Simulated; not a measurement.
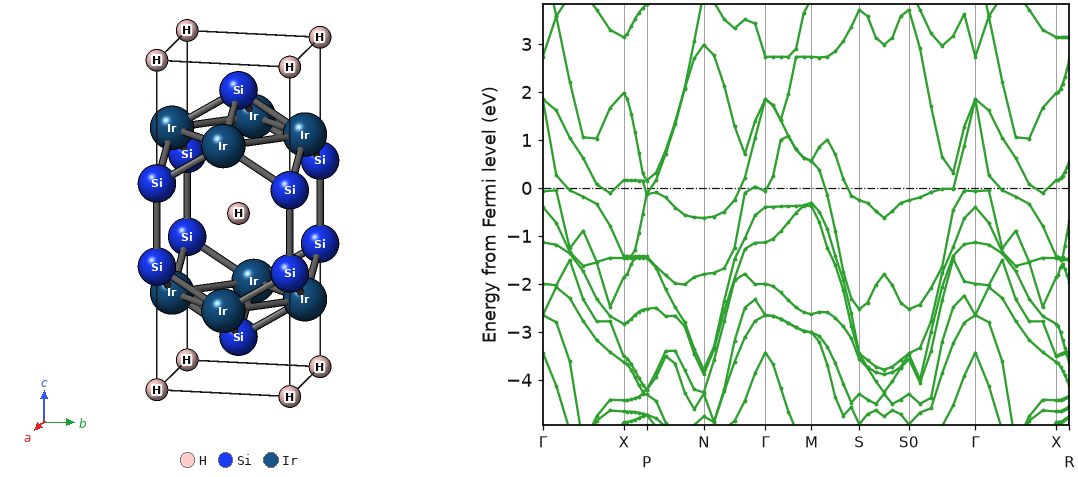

Band structure of Si2HIr2, space group I4/mmm (No. 139), 5 atoms in the cell, a structure borrowed from another compound, beside the structure. Level of theory: DFT with PBE, PAW plane waves, no spin polarisation, 8×8×8 k mesh, 420 eV cutoff, cold smearing of 0.013 eV. Energies are counted from the Fermi level. The path runs straight from each named point to the next. The path has few k points, so lines between them are rough.

A metal: bands cross the Fermi level along this path. At P the nearest levels lie 0.13 eV below and 0.15 eV above the Fermi level.

The structure was built from a prototype or by substitution, so it need not be a known phase. The atoms aren't at rest in this cell (largest force 9.0 eV/Å), so the relaxed material can differ. The cell is at 107 GPa in this functional. Spin-orbit coupling is left out, which matters for Ir.

The run behind this (5 atoms in its input) needed 66 s of wall time on one thread (processor not recorded). The program was a development build.
